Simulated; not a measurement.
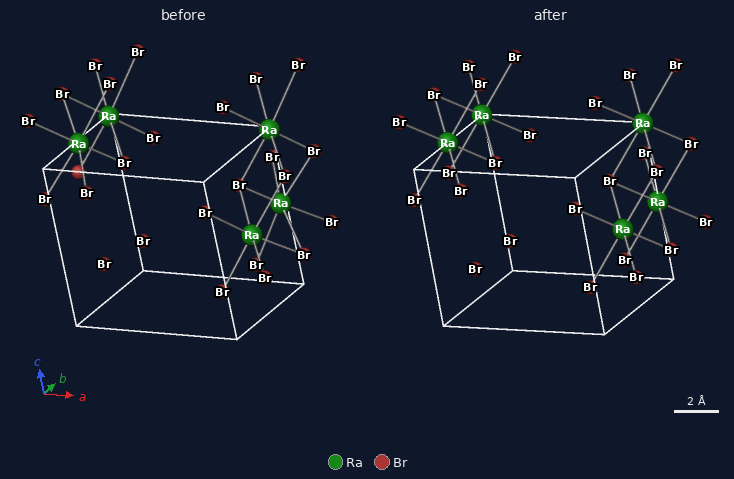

The structure of crystalline RaBr2 (built on the CdI2 type) (coarse preliminary run) before (left) and after (right) a relaxation, at one scale.

The picture is a ball-and-stick view of the cell of the calculation, reduced to other axes, seen slightly off an axis. Lengths and directions refer to the drawn axes.

Case: atoms moved at random (sigma 0.1 Å), then relaxed at fixed volume.

Level of theory: DFT PBE, scalar-relativistic, plane waves, PAW. Set-up: plane-wave cutoff 600 eV; k-point mesh 3 × 3 × 3; occupations gaussian; smearing width 0.05 eV; no spin polarisation; cell relaxed at fixed volume; force threshold 0.02 eV/Å; at most 80 steps.

> Describe what moved and what it gained.

A Ra atom moves most relative to the cell: 0.33 Å along [2 1 −2]. By element the largest moves are Ra 0.33 Å, Br 0.27 Å. The drawn cell changes at constant volume: a 7.805 → 7.807 Å (0.0 %), b 10.257 → 10.281 Å (+0.2 %), c 10.257 → 10.253 Å (0.0 %), β 90.0° → 87.9°, γ 90.0° → 88.8°. Near-neighbour distances that change, for instance: Br–Ra 2.849 → 3.338 Å, Br–Ra 3.047 → 3.337 Å, Br–Ra 3.141 → 3.337 Å, Br–Ra 3.525 → 3.339 Å. Bond angles that change, for instance: Br–Ra–Br 167.2° → 179.6°, Br–Ra–Br 168.7° → 179.5°, Ra–Br–Ra 89.9° → 100.6°. The space group stays P1 (No. 1). The energy falls by 62.8 meV per atom in 3 accepted moves (4 points after the start). The largest force component goes from 2 to 0.0053 eV/Å. Pressure: 0.65 GPa at the start and −0.02 GPa at the end. At 1 point the geometry stayed and the basis and grid were re-selected for the new cell (energy shift of less than 0.05 meV per atom at most each time). The run took of the order of 29 core-minutes on a shared host.
